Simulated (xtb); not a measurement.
Energy and gradient calculation of CH5GaO

- system: CH5GaO, SMILES C[O][GaH2]
- method: GFN-FF (xtb 6.7.1)

The geometry comes from this level: PBE0-D4/def2-TZVP.

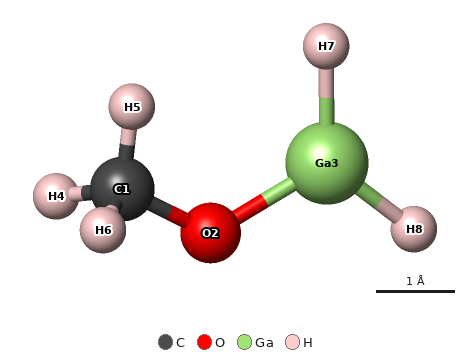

The structure as given in the input (ball-and-stick view, seen at a tilt; atoms are numbered from 1 in the order of the input). Sticks mark near contacts.

The input (in.coord)
```
$coord angs
    -0.6168000     0.9726000    -0.4229000  C
    -0.7053000    -0.2735000     0.2135000  O
     0.7032000    -1.3020000     0.5793000  Ga
    -1.2002000     0.9620000    -1.3506000  H
     0.4142000     1.2562000    -0.6766000  H
    -1.0306000     1.7542000     0.2243000  H
     2.0939000    -0.7328000     0.1429000  H
     0.3417000    -2.6367000     1.2901000  H
$end
```

File .CHRG
```
0
```

File .UHF
```
0
```

Machine: 1 thread of Intel Xeon (Sapphire Rapids), 192 GiB of memory available, shared host.

Run as:
```bash
xtb in.coord --grad --gff -P 1 > in.out
```

Output
```
* xtb version 6.7.1
   ID    Z sym.   atoms
    1    6 C      1
    2    8 O      2
    3   31 Ga     3
    4    1 H      4-8

           -------------------------------------------------
          |                Calculation Setup                |
           -------------------------------------------------

          program call               : xtb in.coord --grad --gff -P 1
          coordinate file            : in.coord
          omp threads                :                     1

          charge from .CHRG file: 0

          ==================== Thresholds ====================
          CN  :   150.00000
          rep :   500.00000
          disp:  2500.00000
          HB1 :   250.00000
          HB2 :   450.00000

          Pauling EN used:
          Z : 1  EN :  2.20
          Z : 6  EN :  2.55
          Z : 8  EN :  3.44
          Z :31  EN :  1.81
          electric field strengths (au): 0.000

           -------------------------------------------------
          |           Force Field Initialization            |
           -------------------------------------------------

          distances ...
          ----------------------------------------
          generating topology and atomic info file ...
          pair mat ...
          computing topology distances matrix with Floyd-Warshall algo ...
          making topology EEQ charges ...
          #fragments for EEQ constrain: 1
          ----------------------------------------
          generating topology and atomic info file ...
          pair mat ...
          computing topology distances matrix with Floyd-Warshall algo ...
          making topology EEQ charges ...
          #fragments for EEQ constrain: 1
          rings ...
          # BATM   22
          # H in HB   2

  atom   neighbors  erfCN metchar sp-hybrid imet pi  qest     coordinates
    1  C       4    3.53   0.00         3    0    0   0.039   -1.165583    1.837948   -0.799165
    2  O       2    1.91   0.00         3    0    0  -0.335   -1.332824   -0.516840    0.403457
    3  Ga      3    2.82   0.12         2    1    0   0.073    1.328855   -2.460423    1.094718
    4  H       1    0.97   0.00         0    0    0   0.048   -2.268049    1.817917   -2.552264
    5  H       1    0.97   0.01         0    0    0   0.048    0.782725    2.373874   -1.278589
    6  H       1    0.97   0.00         0    0    0   0.048   -1.947552    3.314958    0.423866
    7  H       1    0.96   0.01         0    0    0   0.039    3.956898   -1.384791    0.270042
    8  H       1    0.96   0.01         0    0    0   0.039    0.645719   -4.982641    2.437936

          #atoms :   8
          #bonds :   7
          #angl  :   10
          #tors  :   5
          #nmol  :   1
          #optfrag :   1
           -------------------------------------------------
          |                   G F N - F F                   |
          |          A general generic force-field          |
          |                  Version 1.0.3                  |
           -------------------------------------------------
          Number of HB bonds (bound hydrogen)     0
          Number of HB bonds (unbound hydrogen)   0
          Number of XB bonds                      0

 E+G (total)                   0 d,  0 h,  0 min,  0.000 sec
 distance/D3 list               ...        0 min,  0.000 sec (  1.410%)
 non bonded repulsion           ...        0 min,  0.000 sec ( 13.109%)
 dCN                            ...        0 min,  0.000 sec (  3.275%)
 EEQ energy and q               ...        0 min,  0.000 sec ( 13.906%)
 D3                             ...        0 min,  0.000 sec ( 12.659%)
 EEQ gradient                   ...        0 min,  0.000 sec (  4.767%)
 bonds                          ...        0 min,  0.000 sec (  8.318%)
 bend and torsion               ...        0 min,  0.000 sec ( 11.077%)
 bonded ATM                     ...        0 min,  0.000 sec (  5.834%)
 HB/XB (incl list setup)        ...        0 min,  0.000 sec ( 15.639%)

         :::::::::::::::::::::::::::::::::::::::::::::::::::::
         ::                     SUMMARY                     ::
         :::::::::::::::::::::::::::::::::::::::::::::::::::::
         :: total energy              -0.889083061092 Eh    ::
         :: gradient norm              0.017684546095 Eh/a0 ::
         ::.................................................::
         :: bond energy               -0.875770007908 Eh    ::
         :: angle energy               0.000923885597 Eh    ::
         :: torsion energy             0.000963809399 Eh    ::
         :: repulsion energy           0.032494503668 Eh    ::
         :: electrostat energy        -0.045289706104 Eh    ::
         :: dispersion energy         -0.002364166624 Eh    ::
         :: HB energy                  0.000000000000 Eh    ::
         :: XB energy                  0.000000000000 Eh    ::
         :: bonded atm energy         -0.000041379121 Eh    ::
         :: external energy            0.000000000000 Eh    ::
         :: add. restraining           0.000000000000 Eh    ::
         :: total charge               0.000000000000 e     ::
         :::::::::::::::::::::::::::::::::::::::::::::::::::::

           -------------------------------------------------
          |                Property Printout                |
           -------------------------------------------------

molecular dipole:
                 x           y           z       tot (Debye)
 q only:        0.500       0.189      -0.149       1.409

           -------------------------------------------------
          | TOTAL ENERGY               -0.889083061092 Eh   |
          | GRADIENT NORM               0.017684546095 Eh/α |
           -------------------------------------------------
########################################################################
[WARNING] Runtime exception occurred
-1- gfnff_setup: Could not read topology file.
########################################################################

------------------------------------------------------------------------
------------------------------------------------------------------------
 total:
 *  cpu-time:     0 d,  0 h,  0 min,  0.003 sec
 * ratio c/w:     0.999 speedup
 SCF:
 *  cpu-time:     0 d,  0 h,  0 min,  0.000 sec
 * ratio c/w:     0.999 speedup
```

Results in brief

```json
{"quantity": "outcome", "value": "converged"}
{"quantity": "total energy", "value": "−0.889083 hartree"}
{"quantity": "dispersion energy", "value": "−0.002364 hartree"}
{"quantity": "largest force", "value": "0.688 eV/Å"}
{"quantity": "dipole moment", "value": "1.41 D"}
{"quantity": "peak memory", "value": "0.068 GiB"}
```
